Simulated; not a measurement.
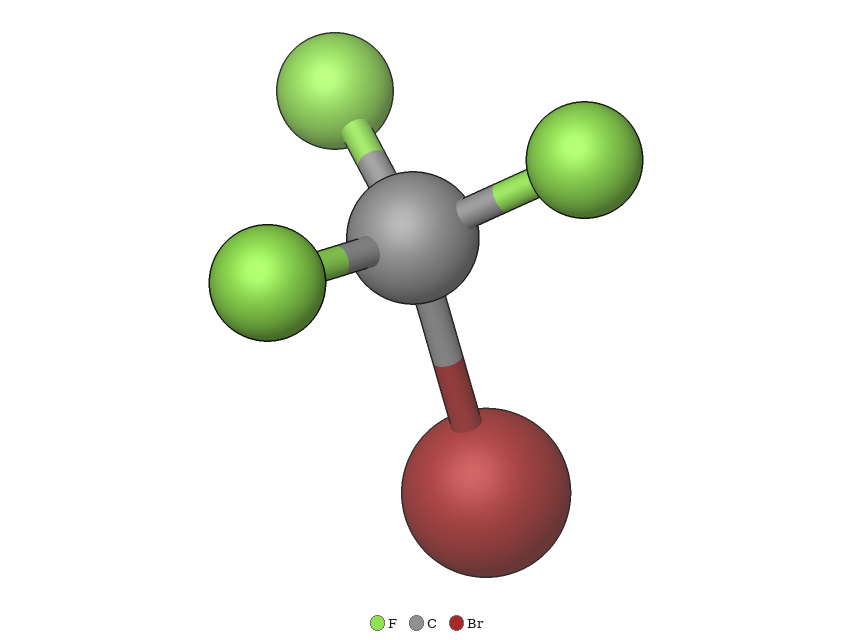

Computed geometry: PBE0-D4/def2-TZVP optimisation. No frequency run is at hand to confirm it as a minimum. Method: RKS PBE0-D4/def2-TZVP.

> Estimate the dipole moment.

0.36 D.

The PBE0-D4/def2-TZVP relaxation behind this (5 atoms in its input) needed 22 s (wall time) on one NVIDIA H100 GPU, with 11 threads (processor not recorded). The program was a development build.
